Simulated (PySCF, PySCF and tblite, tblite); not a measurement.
# i-PrOEt (C5H12O): conformers and averaged spectra

Aim: find the conformers of i-PrOEt (C5H12O) (`CCOC(C)C`), weigh them, and average their properties.

Computed with tblite 0.8.0 (tight binding) and PySCF 2.14.0 (DFT, with response routines of our own); each step states its level. Atoms count from 0 throughout.

## 1. The starting structure

18 atoms, charge 0, multiplicity 1; geometry from: MMFF94s geometry.

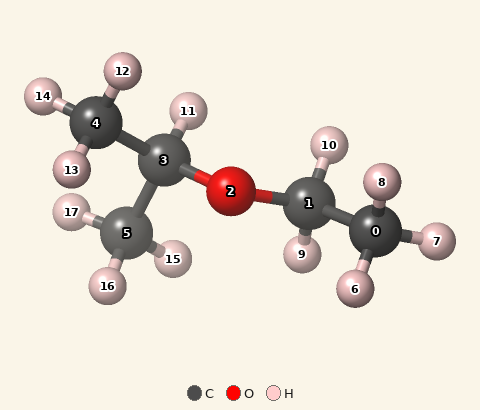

The starting geometry (carbon dark grey, oxygen red, hydrogen pink), atoms numbered.

## 2. GFN2-xTB relaxation, conformer 1

The job: settings as JSON, then the geometry in Å.

```
{"job": {"xc": "GFN2-xTB", "basis": "xTB", "kind": "relax"}, "charge": 0, "multiplicity": 1}
C      2.728500    -0.186200    -0.149500
C      1.333500    -0.446500    -0.723500
O      0.412200     0.356400    -0.004300
C     -0.935800     0.263000    -0.510800
C     -1.694800     1.475300     0.012200
C     -1.605600    -1.024000    -0.006500
H      2.751400    -0.413500     0.917100
H      3.481300    -0.779400    -0.658800
H      2.985000     0.872200    -0.250300
H      1.088700    -1.511100    -0.585700
H      1.317300    -0.200200    -1.781100
H     -0.934900     0.275200    -1.597100
H     -1.213500     2.398000    -0.330100
H     -1.689700     1.512800     1.097300
H     -2.733000     1.486300    -0.345100
H     -1.116000    -1.909100    -0.407900
H     -1.525400    -1.100500     1.089400
H     -2.658100    -1.062400    -0.288800
```

On the command line:

```console
> OMP_NUM_THREADS=1 python ens_run.py task.json out
```

This one command runs the whole study; its stages follow in the order run.

What it wrote:

```text
step      E/eV     max force
  0    -568.33060    1.179
  1    -568.37074    0.281
  2    -568.37648    0.158
  3    -568.38068    0.107
  4    -568.38263    0.107
  5    -568.38372    0.082
  6    -568.38446    0.066
  7    -568.38499    0.051
  8    -568.38535    0.043
  9    -568.38562    0.041
 10    -568.38583    0.034
 11    -568.38583    0.034
 12    -568.38591    0.022
 13    -568.38604    0.019
 14    -568.38609    0.019
 15    -568.38618    0.022
 16    -568.38627    0.023
 17    -568.38639    0.025
 18    -568.38650    0.023
 19    -568.38659    0.021
 20    -568.38666    0.022
 21    -568.38675    0.026
 22    -568.38685    0.027
 23    -568.38694    0.024
 24    -568.38701    0.019
 25    -568.38708    0.023
 26    -568.38717    0.025
 27    -568.38726    0.023
 28    -568.38734    0.019
 29    -568.38739    0.015
 30    -568.38743    0.014
 31    -568.38747    0.017
 32    -568.38751    0.015
 33    -568.38754    0.013
 34    -568.38756    0.012
 35    -568.38758    0.013
 36    -568.38760    0.011
 37    -568.38762    0.011
 38    -568.38764    0.013
 39    -568.38768    0.016
 40    -568.38772    0.018
 41    -568.38777    0.019
 42    -568.38782    0.018
 43    -568.38786    0.019
 44    -568.38791    0.015
 45    -568.38795    0.015
 46    -568.38799    0.014
 47    -568.38801    0.012
 48    -568.38803    0.009
 49    -568.38806    0.012
 50    -568.38809    0.015
 51    -568.38814    0.017
 52    -568.38819    0.019
 53    -568.38823    0.021
 54    -568.38828    0.019
 55    -568.38833    0.020
 56    -568.38838    0.016
 57    -568.38842    0.016
 58    -568.38845    0.012
 59    -568.38847    0.012
 60    -568.38850    0.013
 61    -568.38852    0.012
 62    -568.38855    0.012
 63    -568.38858    0.015
 64    -568.38862    0.015
 65    -568.38865    0.013
 66    -568.38867    0.009
 67    -568.38869    0.008
 68    -568.38870    0.009
 69    -568.38872    0.010
 70    -568.38874    0.011
 71    -568.38876    0.011
 72    -568.38878    0.012
 73    -568.38881    0.013
 74    -568.38887    0.020
 75    -568.38894    0.024
 76    -568.38901    0.018
 77    -568.38905    0.013
 78    -568.38907    0.012
 79    -568.38909    0.010
 80    -568.38910    0.007
 81    -568.38911    0.006
 82    -568.38912    0.006
 83    -568.38913    0.007
 84    -568.38914    0.009
 85    -568.38915    0.009
 86    -568.38917    0.009
 87    -568.38919    0.010
 88    -568.38921    0.010
 89    -568.38923    0.014
 90    -568.38926    0.014
 91    -568.38929    0.012
 92    -568.38932    0.013
 93    -568.38936    0.015
 94    -568.38939    0.018
 95    -568.38943    0.018
 96    -568.38947    0.017
 97    -568.38953    0.019
 98    -568.38958    0.020
 99    -568.38964    0.020
100    -568.38970    0.019
101    -568.38974    0.018
102    -568.38978    0.019
103    -568.38980    0.013
104    -568.38982    0.013
105    -568.38984    0.013
106    -568.38987    0.010
107    -568.38988    0.011
108    -568.38989    0.007
109    -568.38989    0.004
```

Relaxing gained 0.059 eV and moved the atoms by 0.13 Å on average (rms).

**GFN2-xTB relaxation, conformer 2**

The job: settings as JSON, then the geometry in Å.

```
{"job": {"xc": "GFN2-xTB", "basis": "xTB", "kind": "relax"}, "charge": 0, "multiplicity": 1}
C      2.417200    -0.239400     0.138000
C      1.362100    -0.116900    -0.969700
O      0.289100     0.695000    -0.533800
C     -0.733200     0.014000     0.190000
C     -1.728700    -0.635700    -0.756600
C     -1.437900     1.035000     1.075200
H      2.004500    -0.740300     1.016200
H      3.286400    -0.791700    -0.207900
H      2.739700     0.753500     0.465700
H      1.019100    -1.110200    -1.279600
H      1.817000     0.367900    -1.828900
H     -0.291700    -0.763200     0.845000
H     -1.247200    -1.390200    -1.376900
H     -2.141900     0.112000    -1.450500
H     -2.552200    -1.105000    -0.220600
H     -2.228500     0.577000     1.687800
H     -0.712900     1.510400     1.760100
H     -1.869700     1.834000     0.473900
```

What it wrote:

```text
step      E/eV     max force
  0    -568.33928    0.793
  1    -568.36377    0.253
  2    -568.36988    0.199
  3    -568.37369    0.178
  4    -568.37650    0.128
  5    -568.37815    0.089
  6    -568.37911    0.078
  7    -568.37977    0.076
  8    -568.38027    0.053
  9    -568.38064    0.046
 10    -568.38094    0.047
 11    -568.38123    0.043
 12    -568.38156    0.045
 13    -568.38188    0.045
 14    -568.38216    0.044
 15    -568.38238    0.034
 16    -568.38238    0.034
 17    -568.38247    0.025
 18    -568.38265    0.018
 19    -568.38271    0.018
 20    -568.38280    0.017
 21    -568.38285    0.016
 22    -568.38292    0.022
 23    -568.38299    0.024
 24    -568.38305    0.020
 25    -568.38311    0.018
 26    -568.38318    0.019
 27    -568.38324    0.018
 28    -568.38329    0.018
 29    -568.38334    0.016
 30    -568.38340    0.016
 31    -568.38346    0.018
 32    -568.38351    0.019
 33    -568.38355    0.013
 34    -568.38358    0.013
 35    -568.38362    0.015
 36    -568.38366    0.015
 37    -568.38369    0.013
 38    -568.38372    0.013
 39    -568.38375    0.015
 40    -568.38379    0.016
 41    -568.38382    0.014
 42    -568.38385    0.015
 43    -568.38389    0.017
 44    -568.38395    0.021
 45    -568.38401    0.022
 46    -568.38408    0.019
 47    -568.38414    0.018
 48    -568.38419    0.023
 49    -568.38425    0.021
 50    -568.38429    0.013
 51    -568.38432    0.009
 52    -568.38433    0.008
 53    -568.38434    0.007
 54    -568.38435    0.008
 55    -568.38436    0.007
 56    -568.38436    0.005
 57    -568.38437    0.004
```

Gain 0.045 eV; displacement 0.05 Å root mean square.

## 3. GFN2-xTB relaxation, conformer 3

The job: settings as JSON, then the geometry in Å.

```
{"job": {"xc": "GFN2-xTB", "basis": "xTB", "kind": "relax"}, "charge": 0, "multiplicity": 1}
C      2.578400     0.560400    -0.364200
C      1.232300     0.052400     0.138000
O      0.226500     0.521100    -0.720700
C     -1.125100     0.150100    -0.416300
C     -1.591100     0.705600     0.937900
C     -1.341700    -1.365800    -0.501800
H      2.575200     1.661100    -0.395700
H      3.396500     0.228000     0.279100
H      2.755600     0.213400    -1.385100
H      1.071800     0.415700     1.169200
H      1.251700    -1.047500     0.154100
H     -1.744000     0.602400    -1.186300
H     -2.673500     0.569700     1.067500
H     -1.359700     1.775900     0.993800
H     -1.092900     0.226300     1.774300
H     -0.834200    -1.893800     0.327100
H     -2.400900    -1.608600    -0.443400
H     -0.933800    -1.759900    -1.439400
```

What it wrote:

```text
step      E/eV     max force
  0    -568.31870    0.733
  1    -568.34673    0.324
  2    -568.35307    0.277
  3    -568.35799    0.191
  4    -568.36110    0.120
  5    -568.36292    0.110
  6    -568.36387    0.072
  7    -568.36457    0.067
  8    -568.36510    0.052
  9    -568.36552    0.048
 10    -568.36589    0.053
 11    -568.36623    0.059
 12    -568.36656    0.055
 13    -568.36691    0.047
 14    -568.36730    0.045
 15    -568.36768    0.054
 16    -568.36800    0.052
 17    -568.36823    0.030
 18    -568.36823    0.030
 19    -568.36831    0.021
 20    -568.36846    0.021
 21    -568.36849    0.020
 22    -568.36863    0.018
 23    -568.36870    0.016
 24    -568.36877    0.016
 25    -568.36883    0.017
 26    -568.36888    0.016
 27    -568.36893    0.016
 28    -568.36898    0.020
 29    -568.36905    0.026
 30    -568.36912    0.025
 31    -568.36919    0.017
 32    -568.36924    0.017
 33    -568.36929    0.017
 34    -568.36934    0.020
 35    -568.36940    0.016
 36    -568.36944    0.011
 37    -568.36947    0.011
 38    -568.36949    0.013
 39    -568.36951    0.012
 40    -568.36953    0.011
 41    -568.36955    0.012
 42    -568.36957    0.011
 43    -568.36958    0.009
 44    -568.36960    0.010
 45    -568.36962    0.010
 46    -568.36964    0.009
 47    -568.36964    0.006
 48    -568.36965    0.006
 49    -568.36966    0.006
 50    -568.36966    0.006
 51    -568.36966    0.005
 52    -568.36967    0.004
 53    -568.36967    0.006
 54    -568.36968    0.008
 55    -568.36968    0.006
 56    -568.36969    0.004
 57    -568.36969    0.004
```

The energy fell by 0.051 eV, and the atoms moved 0.04 Å (root mean square).

## 4. DFT optimisation, start 1: PBE0-D3(BJ)/def2-SVP

The job: settings as JSON, then the geometry in Å.

```
{"job": {"kind": "geom", "xc": "PBE0", "basis": "def2-SVP", "d3": "d3bj", "grid": 1, "maxiter": 40}, "charge": 0, "multiplicity": 1}
C      2.727063    -0.114252    -0.182612
C      1.330069    -0.515456    -0.631357
O      0.401026     0.333112     0.001577
C     -0.924869     0.262315    -0.488726
C     -1.657291     1.481274     0.064447
C     -1.634740    -1.030641    -0.076709
H      2.804049    -0.200706     0.897411
H      3.467798    -0.758706    -0.648054
H      2.923160     0.917705    -0.459824
H      1.142788    -1.567101    -0.366591
H      1.239251    -0.420086    -1.725955
H     -0.901500     0.319005    -1.592409
H     -1.128740     2.387753    -0.216699
H     -1.690385     1.424829     1.148891
H     -2.670697     1.521963    -0.324719
H     -1.162563    -1.899140    -0.529546
H     -1.600739    -1.137670     1.004820
H     -2.672441    -0.997880    -0.397274
```

What it wrote:

```text
step      E/eV     max force
  0     -7414.04255   0.8713
  1     -7414.08442   0.1698
  2     -7414.08508   0.0487
  3     -7414.08605   0.0333
  4     -7414.08588   0.0472
  5     -7414.08609   0.0147
```

Wall time 39 s (1 thread of AMD EPYC 9R45, shared host); peak memory 0.61 GiB.

The energy fell by 0.044 eV, and the atoms moved 0.06 Å (root mean square).

## 5. DFT optimisation, start 2: PBE0-D3(BJ)/def2-SVP

The job: settings as JSON, then the geometry in Å.

```
{"job": {"kind": "geom", "xc": "PBE0", "basis": "def2-SVP", "d3": "d3bj", "grid": 1, "maxiter": 40}, "charge": 0, "multiplicity": 1}
C      2.412121    -0.249178     0.165745
C      1.376282    -0.096409    -0.948242
O      0.267477     0.685195    -0.568249
C     -0.740856     0.015451     0.176543
C     -1.755145    -0.653403    -0.755413
C     -1.418076     1.058948     1.059942
H      1.994563    -0.784205     1.015768
H      3.270716    -0.802679    -0.204679
H      2.738736     0.731728     0.501071
H      1.055267    -1.087534    -1.297407
H      1.823978     0.436783    -1.791959
H     -0.282173    -0.754023     0.815785
H     -1.265087    -1.377954    -1.402064
H     -2.229870     0.099361    -1.379465
H     -2.515997    -1.166238    -0.173226
H     -2.205586     0.599093     1.650573
H     -0.689156     1.512236     1.726312
H     -1.845953     1.839146     0.436614
```

What it wrote:

```text
step      E/eV     max force
  0     -7414.00234   0.8785
  1     -7414.04867   0.1324
  2     -7414.04963   0.0181
```

Wall time 21 s (1 thread of AMD EPYC 9R45, shared host); peak memory 0.62 GiB.

Relaxing gained 0.047 eV and moved the atoms by 0.03 Å on average (rms).

## 6. DFT optimisation, start 3: PBE0-D3(BJ)/def2-SVP

The job: settings as JSON, then the geometry in Å.

```
{"job": {"kind": "geom", "xc": "PBE0", "basis": "def2-SVP", "d3": "d3bj", "grid": 1, "maxiter": 40}, "charge": 0, "multiplicity": 1}
C      2.570113     0.579889    -0.387789
C      1.247640     0.050099     0.146663
O      0.223974     0.514948    -0.709411
C     -1.065221     0.693089    -0.149635
C     -1.104661     1.767502     0.941326
C     -1.690413    -0.612693     0.350710
H      2.551300     1.665951    -0.406496
H      3.388276     0.245101     0.244199
H      2.728304     0.221453    -1.401107
H      1.091304     0.411760     1.172836
H      1.269815    -1.048682     0.166159
H     -1.643288     1.049039    -1.011797
H     -2.137154     2.030801     1.153602
H     -0.577380     2.657492     0.606319
H     -0.646306     1.409540     1.860526
H     -1.224934    -0.940912     1.277461
H     -2.750021    -0.459213     0.535590
H     -1.573942    -1.391782    -0.398854
```

What it wrote:

```text
step      E/eV     max force
  0     -7413.94030   0.8448
  1     -7414.00260   0.1779
  2     -7413.99827   0.3879
  3     -7414.00677   0.0659
  4     -7414.00832   0.1242
  5     -7414.00866   0.1525
  6     -7414.00979   0.0596
  7     -7414.01017   0.0633
  8     -7414.01062   0.0727
  9     -7414.01101   0.0400
 10     -7414.01131   0.0279
 11     -7414.01158   0.0928
 12     -7414.01216   0.0307
 13     -7414.01241   0.0153
```

It took 88 s on 1 thread of AMD EPYC 9R45, shared host; peak memory 0.62 GiB.

The energy fell by 0.072 eV, and the atoms moved 0.25 Å (root mean square).

## 7. Shieldings, conformer 1: WP04/pcSseg-1 in chloroform

The job: settings as JSON, then the geometry in Å.

```
{"job": {"xc": "WP04", "basis": "pcSseg-1", "solvent": "chloroform", "kind": "nmr", "pop": true}, "charge": 0, "multiplicity": 1}
C      2.706055    -0.134878    -0.168181
C      1.321714    -0.482973    -0.662437
O      0.395105     0.337780    -0.010965
C     -0.931871     0.259164    -0.478849
C     -1.650559     1.485327     0.047537
C     -1.613294    -1.033886    -0.051617
H      2.773081    -0.284555     0.919838
H      3.464946    -0.765579    -0.654567
H      2.936458     0.919924    -0.380683
H      1.113363    -1.556276    -0.475340
H      1.255529    -0.337326    -1.762027
H     -0.920476     0.301242    -1.589938
H     -1.134038     2.399194    -0.279646
H     -1.658557     1.473737     1.148696
H     -2.690636     1.518412    -0.309289
H     -1.102026    -1.920896    -0.454712
H     -1.619245    -1.110501     1.047224
H     -2.654306    -1.061594    -0.408372
```

What it wrote:

```text
coarse grid: 13960 points
cycle   1  E = -279.4645216312  dE =  3.271e-01  |g| = 9.689e-01  |ddm| = 3.519e+00
cycle   2  E = -279.2215858574  dE =  2.429e-01  |g| = 1.457e+00  |ddm| = 2.156e+00
cycle   3  E = -279.6490984365  dE = -4.275e-01  |g| = 1.991e-01  |ddm| = 1.619e+00
cycle   4  E = -279.6561681890  dE = -7.070e-03  |g| = 5.610e-02  |ddm| = 1.550e-01
cycle   5  E = -279.6568999257  dE = -7.317e-04  |g| = 5.821e-03  |ddm| = 4.197e-02
cycle   6  E = -279.6569072014  dE = -7.276e-06  |g| = 1.289e-03  |ddm| = 5.837e-03
final grid: 131712 points
cycle   7  E = -279.7268090073  dE = -6.772e-05  |g| = 1.129e-02  |ddm| = 3.343e-02
cycle   8  E = -279.7267815164  dE =  2.749e-05  |g| = 1.647e-02  |ddm| = 1.733e-02
cycle   9  E = -279.7268363757  dE = -5.486e-05  |g| = 1.829e-03  |ddm| = 1.029e-02
cycle  10  E = -279.7268370369  dE = -6.612e-07  |g| = 1.476e-04  |ddm| = 1.566e-03
cycle  11  E = -279.7268370414  dE = -4.454e-09  |g| = 4.309e-05  |ddm| = 1.468e-04
cycle  12  E = -279.7268370417  dE = -3.348e-10  |g| = 2.044e-05  |ddm| = 4.444e-05
converged SCF energy = -279.7268370417

GIAO shielding tensors (ppm)
atom      isotropic    diamagn.    paramagn.     s11        s22        s33       span
  0 C      153.583     247.523     -93.940    139.504    150.541    170.704     31.200
  1 C      105.461     247.103    -141.642     72.926     91.813    151.644     78.718
  2 O      251.192     406.617    -155.425    207.063    252.699    293.814     86.751
  3 C       96.793     244.962    -148.169     72.205     75.884    142.289     70.083
  4 C      147.037     248.579    -101.542    129.138    140.582    171.392     42.254
  5 C      151.742     250.497     -98.755    133.603    149.471    172.152     38.549
  6 H       30.311      30.788      -0.477     26.713     28.923     35.298      8.584
  7 H       30.525      26.896       3.629     26.947     27.796     36.833      9.886
  8 H       30.274      29.966       0.309     26.723     28.813     35.288      8.565
  9 H       28.004      33.115      -5.111     22.918     29.062     32.031      9.113
 10 H       28.600      31.941      -3.341     24.755     28.064     32.982      8.227
 11 H       28.321      32.803      -4.482     26.267     27.406     31.289      5.021
 12 H       30.241      30.756      -0.515     26.529     28.475     35.719      9.190
 13 H       30.436      31.438      -1.002     27.750     28.805     34.751      7.001
 14 H       30.599      28.722       1.876     26.788     28.522     36.486      9.698
 15 H       29.843      32.218      -2.375     25.331     29.529     34.669      9.337
 16 H       30.773      32.190      -1.417     28.148     28.669     35.503      7.355
 17 H       30.716      29.592       1.124     26.998     28.554     36.596      9.598
```

It took 16 s on 1 thread of AMD EPYC 9R45, shared host; peak memory 0.93 GiB.

This run: HOMO -8.37 eV, LUMO 0.09 eV; dipole 1.55 D.

## 8. Single-point energy, conformer 1: PBE0/def2-TZVP in chloroform

Changed since step 7:

```diff
@@ -1,2 +1,2 @@
-{"job": {"xc": "WP04", "basis": "pcSseg-1", "solvent": "chloroform", "kind": "nmr", "pop": true}, "charge": 0, "multiplicity": 1}
+{"job": {"xc": "PBE0", "basis": "def2-TZVP", "solvent": "chloroform", "kind": "sp"}, "charge": 0, "multiplicity": 1}
 C      2.706055    -0.134878    -0.168181
```

What it wrote:

```text
coarse grid: 13960 points
cycle   1  E = -272.6831830166  dE =  4.092e-01  |g| = 6.273e-01  |ddm| = 2.756e+00
cycle   2  E = -272.6183810395  dE =  6.480e-02  |g| = 8.719e-01  |ddm| = 1.519e+00
cycle   3  E = -272.7629584519  dE = -1.446e-01  |g| = 1.057e-01  |ddm| = 1.083e+00
cycle   4  E = -272.7648644571  dE = -1.906e-03  |g| = 3.547e-02  |ddm| = 8.268e-02
cycle   5  E = -272.7651352755  dE = -2.708e-04  |g| = 3.184e-03  |ddm| = 2.592e-02
cycle   6  E = -272.7651372301  dE = -1.955e-06  |g| = 5.824e-04  |ddm| = 2.989e-03
final grid: 131712 points
cycle   7  E = -272.7530545254  dE = -8.639e-05  |g| = 1.115e-02  |ddm| = 6.819e-02
cycle   8  E = -272.7530377422  dE =  1.678e-05  |g| = 1.477e-02  |ddm| = 1.499e-02
cycle   9  E = -272.7530795623  dE = -4.182e-05  |g| = 1.615e-03  |ddm| = 8.857e-03
cycle  10  E = -272.7530800646  dE = -5.023e-07  |g| = 2.395e-04  |ddm| = 1.713e-03
cycle  11  E = -272.7530800777  dE = -1.307e-08  |g| = 4.399e-05  |ddm| = 2.943e-04
cycle  12  E = -272.7530800780  dE = -3.927e-10  |g| = 1.862e-05  |ddm| = 4.864e-05
converged SCF energy = -272.7530800780
```

Run time: 15 s. Hardware: 1 thread of AMD EPYC 9R45, shared host; peak memory 1 GiB.

In short: HOMO -7.26 eV, LUMO 1.35 eV; dipole 1.40 D.

[end of part 1 of 3]
